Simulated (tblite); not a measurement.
## C$_{2}$H$_{11}$BFO$_{2}$Si$_{2}$ (charge −1): frequency calculation

- system: C$_{2}$H$_{11}$BFO$_{2}$Si$_{2}$, charge −1, SMILES CO[B-](F)(OC)[SiH2][SiH3]
- method: GFN2-xTB harmonic vibrations, gas phase (tblite 0.8.0)

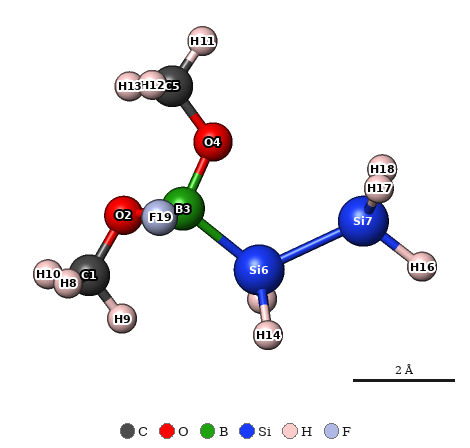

The structure (ball-and-stick view, seen at a tilt; atoms are numbered from 1 in the order of the input). Bond lengths as drawn: B–F 1.45 Å, B–O 1.47 to 1.49 Å, B–Si 2.00 Å, C–H 1.10 to 1.11 Å, C–O 1.38 to 1.39 Å, H–Si 1.47 to 1.50 Å and Si–Si 2.30 Å.

Input
```
{"job": {"kind": "ir", "xc": "GFN2-xTB", "basis": "xTB"}, "charge": -1, "multiplicity": 1}
C     -2.770907    -0.177686     0.589969
O     -1.730256     0.609361     0.142791
B     -0.381440     0.257989     0.668904
O      0.616177     1.203770     0.161586
C      0.410030     2.558665     0.393151
Si     0.322945    -1.503134     0.046679
Si     2.570465    -1.494813    -0.451005
H     -2.895319    -0.117625     1.682172
H     -2.615391    -1.241775     0.334002
H     -3.696458     0.166730     0.112387
H      1.236330     3.113983    -0.067235
H      0.388880     2.781783     1.469690
H     -0.538833     2.896387    -0.043617
H      0.183894    -2.730710     0.899416
H     -0.277003    -2.093717    -1.194465
H      3.188019    -2.812426    -0.732677
H      3.485174    -0.996703     0.590667
H      3.004015    -0.745550    -1.643161
F     -0.439814     0.336036     2.118261
```

The first line tells a small driver script what to run in tblite; the rest is the geometry in Å.

Machine: 1 CPU thread, shared host.

Command:
```bash
OMP_NUM_THREADS=1 python <driver script> task.json out
```

What the program printed
```
mode    cm-1     km/mol
  1      18.3      0.15
  2      43.6      0.10
  3      49.4      0.04
  4      87.6      3.18
  5      91.6      4.72
  6     111.8      1.08
  7     135.5      1.86
  8     155.6      2.00
  9     180.1      1.81
 10     200.0      4.21
 11     291.9      9.72
 12     342.5     35.86
 13     346.9     28.55
 14     373.5     22.70
 15     422.6      5.00
 16     435.1      1.46
 17     453.9      3.24
 18     496.6      2.93
 19     578.6      2.76
 20     621.9     13.00
 21     668.3    660.77
 22     749.8    210.58
 23     823.3    226.10
 24     843.5    471.78
 25     869.6    305.27
 26     872.2    159.98
 27     895.9    140.73
 28     909.8    137.39
 29    1077.5    195.24
 30    1108.8    118.91
 31    1144.7      3.29
 32    1155.0      8.22
 33    1172.9     15.29
 34    1179.2     36.03
 35    1405.4     16.55
 36    1424.5      6.32
 37    1487.2      1.22
 38    1491.7      3.20
 39    1510.3      0.03
 40    1515.6      1.19
 41    1895.2    683.45
 42    1931.9    308.21
 43    2063.8    533.70
 44    2135.6    547.90
 45    2158.5    178.78
 46    2782.0    117.47
 47    2849.0     63.73
 48    2854.3    109.84
 49    2884.6     91.44
 50    2902.4    136.68
 51    2908.4    108.56
ZPE 329.618  H(298)-E 368.126  G(298)-E 226.863 kJ/mol  S 473.80 J/(mol K)
```

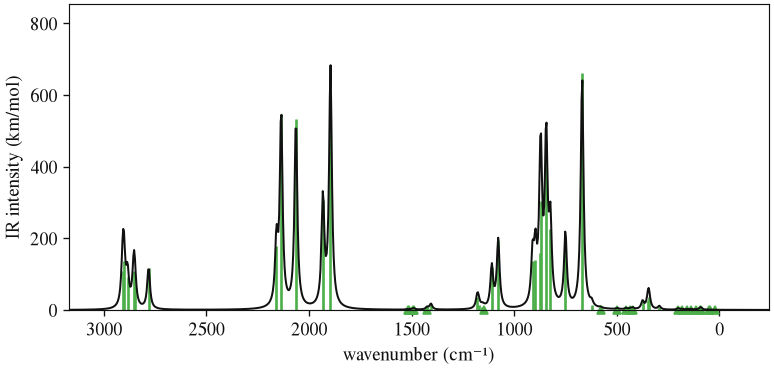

Harmonic infrared spectrum, unscaled: sticks (degenerate modes added up, dark ones marked on the axis) with a Lorentzian envelope of 16 cm⁻¹ full width, scaled to the tallest stick. 51 modes from 18 to 2908 cm⁻¹, none imaginary. The strongest line is at 1895 cm⁻¹ (683 km/mol).

Key numbers

| quantity | value |
| --- | --- |
| outcome | converged |
| total energy | −755.2424 eV |
| zero-point energy | 78.7800 kcal/mol |
| wall time | 0.93 s |
| peak memory | 0.32 GiB |

Hardware used: one thread of Arm Neoverse V1. The machine was shared with other jobs.
